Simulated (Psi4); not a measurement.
**C2HCl2F (SMILES FC=C(Cl)Cl): BLYP/6-31G(d) (spherical functions)**

What is the energy change on altering one bond length of C2HCl2F at BLYP/6-31G* (spherical functions)? 

The results are computed with Psi4 1.11.

## 1. The molecule

C2HCl2F has 6 atoms, charge 0, and is taken as a singlet. SMILES: `FC=C(Cl)Cl`. The coordinates come from a PBE0-D4/def2-TZVP relaxation.

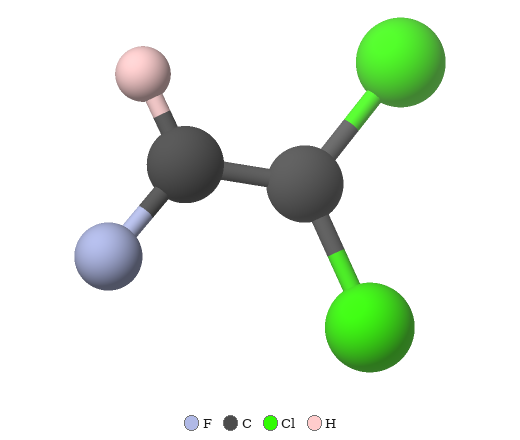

The structure, seen from a chosen angle (fluorine light blue, carbon dark grey, chlorine green, hydrogen pink).

## 2. Energy and gradient at BLYP/6-31G(d) (spherical functions)

Contents of c2hcl2f_ase.py:

```python
import numpy as np
from ase.calculators.psi4 import Psi4
from ase import Atoms

a = Atoms(['F', 'C', 'C', 'Cl', 'Cl', 'H'], positions=[
    [0.369860, -1.453540, 1.016570],
    [0.335170, -0.183710, 0.639080],
    [-0.249490, 0.193990, -0.489960],
    [-1.002700, -0.907170, -1.549080],
    [-0.269610, 1.845290, -0.936840],
    [0.816790, 0.505150, 1.320220],
])
calc = Psi4(atoms=a, method='blyp', basis='6-31G*', memory='2200MB', num_threads=1, charge=0, multiplicity=1, label='psi4-calc', reference='rks')
calc.psi4.set_options({'puream': True, 'e_convergence': 1e-09, 'd_convergence': 1e-08, 'scf_type': 'pk', 'dft_radial_points': 99, 'dft_spherical_points': 590})
a.calc = calc

forces = a.get_forces()
print(f'energy: {a.get_potential_energy():.6f} eV')
print('forces / eV A^-1')
print(np.round(forces, 5))
```

Run with:

```
python c2hcl2f_ase.py
```

psi4-calc.dat:

```text
[...]
  Running in c1 symmetry.
[...]
  Nuclear repulsion =  265.257491662507050
[...]
  Multiplicity = 1
[...]
  Nalpha       = 28
  Nbeta        = 28
[...]
    Number of basis functions: 80
[...]
   @RKS iter   1: -1096.76165177812550    1.63721e-01   6.63624e-03 DIIS/ADIIS
[...]
   @RKS iter  12: -1096.91388776205417   -1.13687e-12   6.08432e-09 DIIS
[...]
    Orbital Energies [Eh]
    ---------------------
    Doubly Occupied:
       1A   -100.753831     2A   -100.752793     3A    -24.329328
       4A    -10.026960     5A    -10.018237     6A     -9.198894
       7A     -9.197661     8A     -7.032950     9A     -7.031715
      10A     -7.020812    11A     -7.020758    12A     -7.019765
      13A     -7.019389    14A     -1.134443    15A     -0.847997
      16A     -0.770763    17A     -0.676983    18A     -0.536215
      19A     -0.485842    20A     -0.462759    21A     -0.415346
      22A     -0.404524    23A     -0.353091    24A     -0.334481
      25A     -0.301791    26A     -0.290123    27A     -0.276333
      28A     -0.209984
[...]
  @RKS Final Energy: -1096.91388776205417
   => Energetics <=
    Nuclear Repulsion Energy =            265.2574916625070500
    One-Electron Energy =               -2040.7349175936205938
    Two-Electron Energy =                 756.7314034290308200
    DFT Exchange-Correlation Energy =     -78.1678652599716486
    Empirical Dispersion Energy =           0.0000000000000000
    VV10 Nonlocal Energy =                  0.0000000000000000
    Total Energy =                      -1096.9138877620541734
[...]
 Multipole Moments:
 ------------------------------------------------------------------------------------
     Multipole            Electronic (a.u.)      Nuclear  (a.u.)        Total (a.u.)
 ------------------------------------------------------------------------------------
 L = 1.  Multiply by 2.5417464519 to convert [e a0] to [Debye]
 Dipole X            :         -0.7887915            1.0074456            0.2186541
 Dipole Y            :         -0.8784525            1.0798372            0.2013847
 Dipole Z            :         -1.1777375            1.5147033            0.3369658
 Magnitude           :                                                    0.4493455
[...]
  -Total Gradient:
     Atom            X                  Y                   Z
    ------   -----------------  -----------------  -----------------
       1       -0.001358157943     0.021856708043    -0.007850004643
       2       -0.007208711814    -0.007006271017    -0.011014814215
       3        0.001320751056    -0.002727339438     0.003016548780
       4        0.010339597729     0.016393576911     0.014223323607
       5        0.000223853770    -0.024139000205     0.006404824151
       6       -0.003317578753    -0.004382848542    -0.004779049163
[...]
```

The script printed:

```text
energy: -29848.547235 eV
forces / eV A^-1
[[ 0.06984 -1.12392  0.40366]
 [ 0.37069  0.36028  0.5664 ]
 [-0.06792  0.14025 -0.15512]
 [-0.53168 -0.84299 -0.73139]
 [-0.01151  1.24128 -0.32935]
 [ 0.1706   0.22538  0.24575]]
```

Wall time 13 s (1 thread of Intel Xeon Platinum 8488C (Sapphire Rapids), shared host); peak memory 0.93 GiB.

## 3. The distorted shape: the energy at BLYP/6-31G(d) (spherical functions)

Contents of input.dat:

```
memory 2200 MB

molecule {
  0 1
  F
  C 1 1.325206
  C 2 1.326354 1 121.79508
  Cl 3 1.703412 2 122.69012 1 0.00382
  Cl 3 3.0795 2 120.15842 1 -179.99564
  H 2 1.081868 1 114.77961 3 -179.99981
  units angstrom
  symmetry c1
}

set reference rks
set puream true
set e_convergence 1e-09
set d_convergence 1e-08
set scf_type pk
set dft_radial_points 99
set dft_spherical_points 590

energy_value = energy("blyp/6-31G*")
```

Run with:

```
psi4 -n 1 input.dat output.dat
```

output.dat:

```text
[...]
  Running in c1 symmetry.
[...]
  Nuclear repulsion =  222.840150411852647
[...]
  Multiplicity = 1
[...]
  Nalpha       = 28
  Nbeta        = 28
[...]
    Number of basis functions: 80
[...]
   @RKS iter   1: -1096.53824492200056   -5.43053e-02   7.86672e-03 DIIS/ADIIS
[...]
   @RKS iter  17: -1096.80163191318934   -1.59162e-12   5.59602e-09 DIIS
[...]
    Orbital Energies [Eh]
    ---------------------
    Doubly Occupied:
       1A   -100.810706     2A   -100.713468     3A    -24.361076
       4A    -10.057342     5A    -10.053339     6A     -9.253850
       7A     -9.152223     8A     -7.087445     9A     -7.077693
      10A     -7.074895    11A     -6.988008    12A     -6.974499
      13A     -6.974423    14A     -1.164747    15A     -0.854156
      16A     -0.715126    17A     -0.679899    18A     -0.562415
      19A     -0.508367    20A     -0.474130    21A     -0.440530
      22A     -0.363960    23A     -0.363702    24A     -0.358195
      25A     -0.276397    26A     -0.252314    27A     -0.239177
      28A     -0.237868
[...]
  @RKS Final Energy: -1096.80163191318934
   => Energetics <=
    Nuclear Repulsion Energy =            222.8401504118526475
    One-Electron Energy =               -1955.5067811580586294
    Two-Electron Energy =                 713.8382893700687646
    DFT Exchange-Correlation Energy =     -77.9732905370521507
    Empirical Dispersion Energy =           0.0000000000000000
    VV10 Nonlocal Energy =                  0.0000000000000000
    Total Energy =                      -1096.8016319131893397
[...]
 Multipole Moments:
 ------------------------------------------------------------------------------------
     Multipole            Electronic (a.u.)      Nuclear  (a.u.)        Total (a.u.)
 ------------------------------------------------------------------------------------
 L = 1.  Multiply by 2.5417464519 to convert [e a0] to [Debye]
 Dipole X            :          0.0000867            0.0000345            0.0001213
 Dipole Y            :         -1.8850429            2.0215725            0.1365296
 Dipole Z            :         -1.5710184            0.0956460           -1.4753724
 Magnitude           :                                                    1.4816761
[...]
```

Wall time 11 s (1 thread of Intel Xeon Platinum 8488C (Sapphire Rapids), shared host); peak memory 0.87 GiB.

## 4. Results

At BLYP/6-31G* (spherical functions):

```
                                                          quantity           value
                                         first shape: total energy  -1096.91389 Eh
                                        first shape: dipole moment          1.14 D
                                          first shape: HOMO energy        -5.71 eV
                                          first shape: LUMO energy        -0.79 eV
                                        first shape: HOMO–LUMO gap         4.93 eV
                             first shape: largest force on an atom      1.284 eV/Å
                                     distorted shape: total energy  -1096.80163 Eh
                                    distorted shape: dipole moment          3.77 D
                                      distorted shape: HOMO energy        -6.47 eV
                                      distorted shape: LUMO energy        -6.14 eV
                                    distorted shape: HOMO–LUMO gap         0.33 eV
energy change with the C3–Cl5 bond stretched from 1.711 to 3.080 Å        3.055 eV
```

One bond (distorted shape) is far stretched, which a spin-restricted single reference describes badly; a broken-symmetry solution may lie lower. With the C3–Cl5 bond stretched from 1.711 to 3.080 Å the energy rises by 3.05 eV (295 kJ/mol). The first shape isn't relaxed at this level, so the change isn't measured from a minimum. A restricted reference can't describe the breaking bond well at this length. The largest force (first shape) is 1.28 eV/Å: the shape isn't a stationary point for this species at this level.
